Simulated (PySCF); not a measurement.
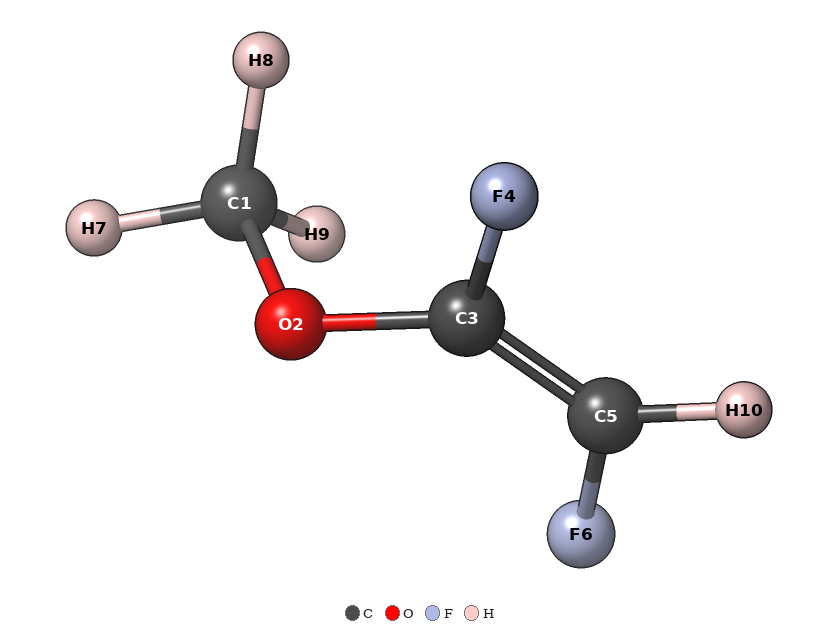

Geometry: an image of a reaction path computed with GFN2-xTB, not a minimum. Electric field gradients from the ground-state density, B3LYP/pcJ-1 (PySCF 2.14.0), non-relativistic apart from any core potentials.

Give the largest field-gradient component, the quadrupole coupling constant and the asymmetry for 17O at O2 (Q = −25.6 mb), 2H at H7 (Q = 2.86 mb), 2H at H8 (Q = 2.86 mb).

```json
{"atom": "O2", "V_zz (a.u.)": "1.970", "e²qQ/h (MHz)": "−11.85", "η": "0.95"}
{"atom": "H7", "V_zz (a.u.)": "0.295", "e²qQ/h (MHz)": "0.198", "η": "0.08"}
{"atom": "H8", "V_zz (a.u.)": "0.284", "e²qQ/h (MHz)": "0.191", "η": "0.10"}
```

The B3LYP/pcJ-1 indirect spin-spin coupling run behind this (10 atoms in its input) took 15 s of wall time on one thread of AMD EPYC 9R14, with a peak memory of 0.82 GiB. The host was shared with other jobs, which can slow a run.
